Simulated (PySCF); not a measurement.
**Si₃H₈SeO: NMR shielding calculation**

- system: Si₃H₈SeO, SMILES [SiH3]O[SiH2][Se][SiH3]
- method: GIAO PBE0/pcSseg-1 NMR shielding, non-relativistic, gas phase (PySCF 2.14.0)

The geometry comes from this level: GFN2-xTB. Figures and captions count atoms from 1; the log counts them from 0 in places.

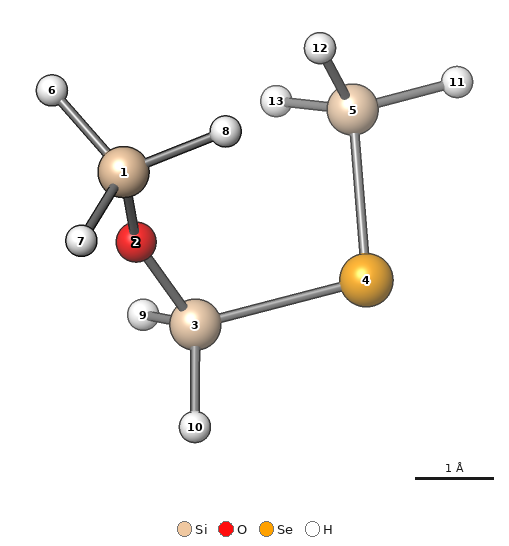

Fig. 1: The structure (ball-and-stick view, seen at a tilt; atoms are numbered from 1 in the order of the input). Bond lengths as drawn: H–Si 1.45 to 1.46 Å, O–Si 1.61 to 1.63 Å and Se–Si 2.28 Å.

Summary:

| quantity | value |
| --- | --- |
| outcome | converged |
| total energy | −3349.143565 hartree |
| HOMO | −7.00 eV |
| LUMO | −0.21 eV |
| dipole moment | 1.29 D |
| isotropic shielding, Si | 365.1 to 412.3 ppm |
| isotropic shielding, O | 305.0 ppm |
| isotropic shielding, Se | 2300.2 ppm |
| isotropic shielding, H | 25.9 to 27.0 ppm |
| hardware | 1 CPU thread, shared host |
| wall time | 34 s |
| peak memory | 0.86 GiB |

Spin–orbit coupling is left out, which matters for the heavy atoms.

Input file:
```
{"job": {"kind": "nmr", "xc": "PBE0", "basis": "pcSseg-1"}, "charge": 0, "multiplicity": 1}
Si    -2.087691     0.741422    -0.252680
O     -1.176180    -0.606755    -0.269349
Si    -0.199823    -1.697935     0.402022
Se     1.490240    -0.647875     1.514259
Si     2.254783     0.770285    -0.101898
H     -2.166306     1.090606    -1.667187
H     -3.368661     0.368756     0.339811
H     -1.406293     1.761324     0.542579
H      0.329109    -2.443640    -0.729968
H     -0.914603    -2.458667     1.411610
H      3.523656     1.254104     0.423985
H      1.293272     1.852373    -0.290195
H      2.424109     0.016487    -1.340716
```

The first line tells a small driver script what to run in PySCF; the rest is the geometry in Å.

Command:
```bash
OMP_NUM_THREADS=1 python <driver script> task.json out
```

Output:
```
coarse grid: 51528 points
cycle   1  E = -3349.0327133108  dE = -7.130e-01  |g| = 9.884e-01  |ddm| = 3.433e+00
cycle   2  E = -3348.8427089060  dE =  1.900e-01  |g| = 1.299e+00  |ddm| = 1.568e+00
cycle   3  E = -3349.1314748643  dE = -2.888e-01  |g| = 2.605e-01  |ddm| = 1.234e+00
cycle   4  E = -3349.1432649364  dE = -1.179e-02  |g| = 3.545e-02  |ddm| = 2.208e-01
cycle   5  E = -3349.1435109934  dE = -2.461e-04  |g| = 1.683e-02  |ddm| = 6.331e-02
cycle   6  E = -3349.1435909717  dE = -7.998e-05  |g| = 3.248e-03  |ddm| = 2.386e-02
cycle   7  E = -3349.1435920890  dE = -1.117e-06  |g| = 6.379e-04  |ddm| = 3.495e-03
final grid: 103040 points
cycle   8  E = -3349.1435650485  dE = -5.716e-08  |g| = 6.495e-04  |ddm| = 1.998e-03
cycle   9  E = -3349.1435650540  dE = -5.502e-09  |g| = 7.012e-04  |ddm| = 1.428e-03
cycle  10  E = -3349.1435651248  dE = -7.081e-08  |g| = 4.601e-05  |ddm| = 6.723e-04
cycle  11  E = -3349.1435651253  dE = -4.748e-10  |g| = 1.340e-05  |ddm| = 5.013e-05
```

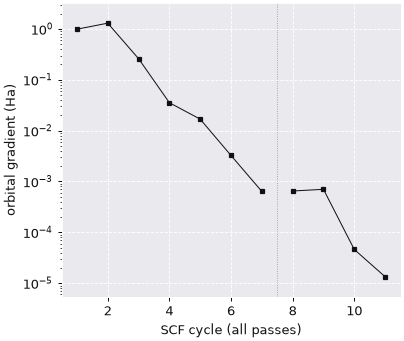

Fig. 2: Convergence of the self-consistent field: orbital gradient against the SCF cycle. The dotted line marks the change from a coarse to the final integration grid. The first 7 cycles use a coarse grid, the final grid takes over at cycle 8, and the field converges after 11 cycles in all.

```
converged SCF energy = -3349.1435651253

GIAO shielding tensors (ppm)
atom      isotropic    diamagn.    paramagn.     s11        s22        s33       span
  0 Si     391.373     879.930    -488.557    354.608    363.047    456.463    101.854
  1 O      305.049     399.851     -94.802    221.531    316.247    377.369    155.838
  2 Si     365.115     879.581    -514.466    311.845    371.848    411.651     99.806
  3 Se    2300.216    3005.916    -705.700   2020.346   2329.951   2550.351    530.004
  4 Si     412.291     880.249    -467.958    374.541    405.878    456.453     81.911
  5 H       26.655      29.599      -2.944     23.119     24.788     32.058      8.939
  6 H       26.597      28.718      -2.122     22.947     24.655     32.189      9.242
  7 H       26.468      30.764      -4.296     22.466     26.662     30.276      7.810
  8 H       25.911      29.288      -3.377     21.103     24.754     31.875     10.772
  9 H       25.994      28.522      -2.528     21.363     24.357     32.261     10.898
 10 H       26.996      28.816      -1.820     22.661     24.566     33.760     11.099
 11 H       26.932      30.733      -3.802     22.085     25.802     32.908     10.824
 12 H       26.929      29.732      -2.803     23.113     24.498     33.176     10.063
```

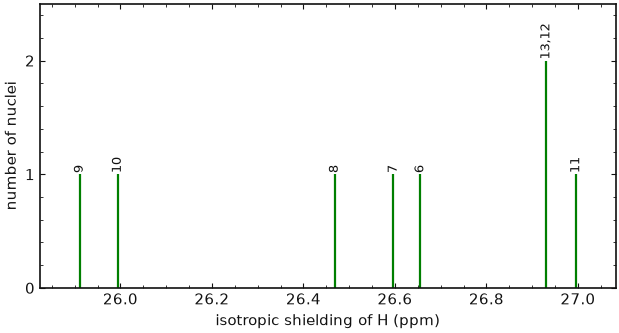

Fig. 3: Isotropic shieldings of the hydrogen nuclei in this fixed geometry, labelled by atom number; shielding grows to the right, so chemical shift grows to the left. The least shielded is H9 (25.9 ppm), the most shielded H11 (27.0 ppm).

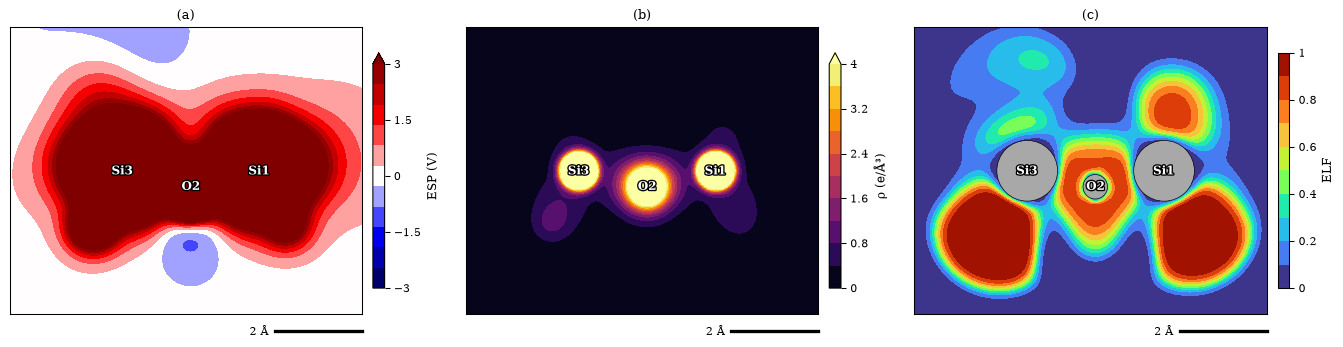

Fig. 4: (a) molecular electrostatic potential; (b) total electron density; (c) electron localisation function on the plane of atoms Si1, O2 and Si3. Grey discs, where drawn, cover atomic cores. Atoms in the plane: Si and O.

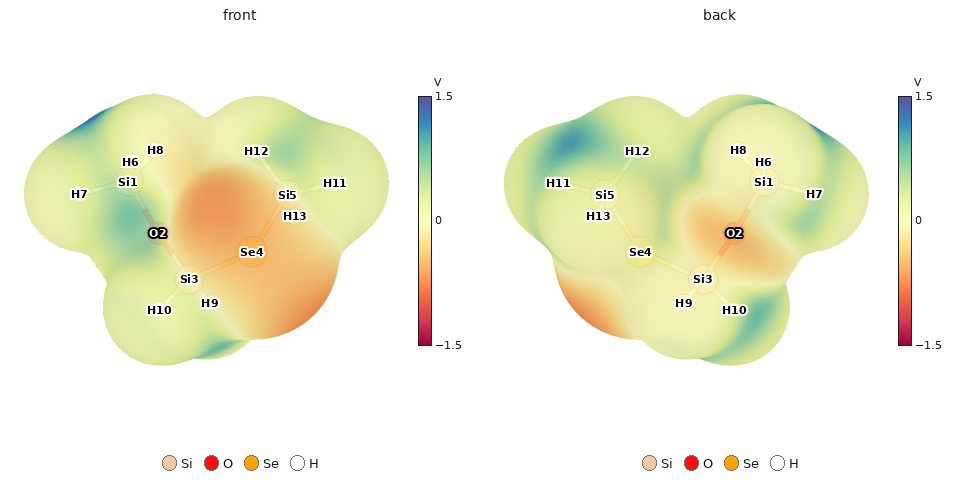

Fig. 5: The electrostatic potential painted on the density surface at 0.001 e/bohr³, seen face on and from behind; red is negative and blue positive. A positive charge is drawn to the negative regions and a negative charge to the positive ones. Its dipole moment is 1.29 D.

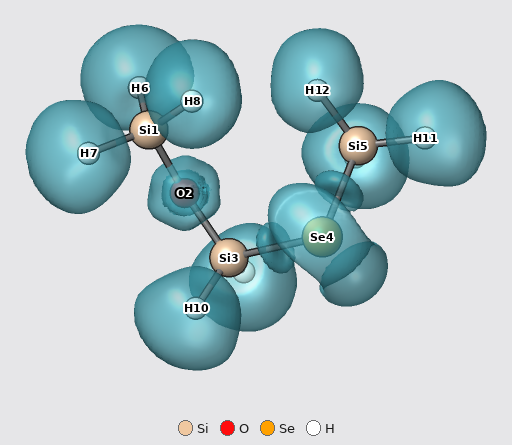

Fig. 6: Isosurface of the electron localisation function at 0.8 (cyan), seen at a tilt. Core shells and regions of very low density are left out. Along the contacts the grid gives the following. Si–O (1.61 Å): the ELF peaks at about 0.85 between the atoms (a polar covalent bond).

Hardware used: one thread of Intel Xeon at 2.6 GHz. The machine was shared with other jobs.
